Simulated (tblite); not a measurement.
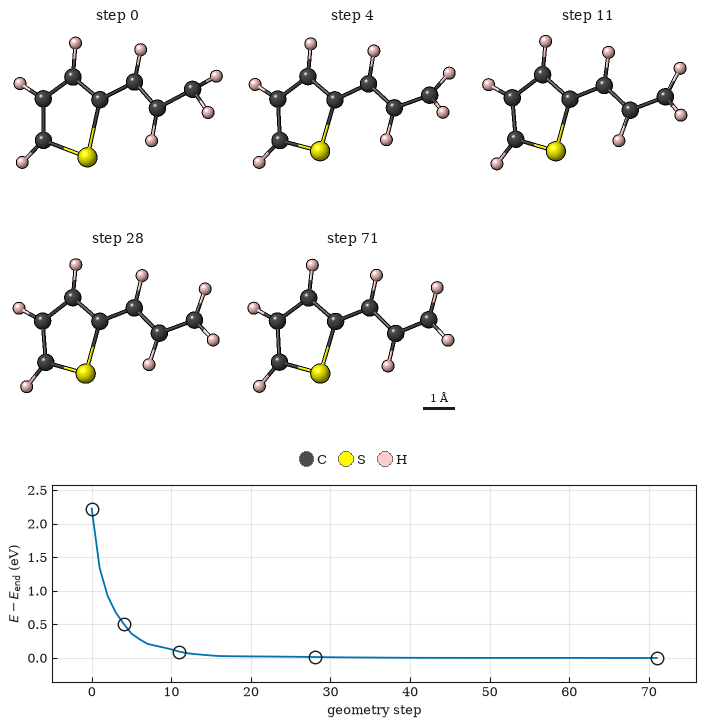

Frames of a relaxation of C$_{7}$H$_{7}$S (multiplicity 2), marked on the history of the run. Style: ball-and-stick. Shown from a free direction.

Computed with GFN2-xTB geometry optimisation, gas phase (tblite). 

### Describe the path.

An H atom moves most after the best rigid fit: 0.81 Å. Largest moves by element: H 0.81 Å, C 0.28 Å, S 0.23 Å. Some distances before and after: C–S 1.911 → 1.716 Å, C–C 1.517 → 1.348 Å, C–S 1.913 → 1.760 Å, C–C 1.481 → 1.387 Å. Among the angles between lasting bonds that change: C–C–H 109.9° → 121.3°, C–C–H 111.4° → 121.7°, H–C–H 107.6° → 117.0°. The energy falls by 2.224 eV in 71 geometry steps. From step 0 to 4: a C atom moves most (0.25 Å), energy −1.712 eV. From step 4 to 11: an H atom moves most (0.27 Å), energy −0.418 eV. From step 11 to 28: an H atom moves most (0.22 Å), energy −0.080 eV. From step 28 to 71: an H atom moves most (0.21 Å), energy −0.014 eV.

Run time: the GFN2-xTB geometry optimisation behind this (15 atoms in its input) took 0.35 s of wall time on one thread of Arm Neoverse V2, with a peak memory of 0.18 GiB. The host was shared with other jobs.
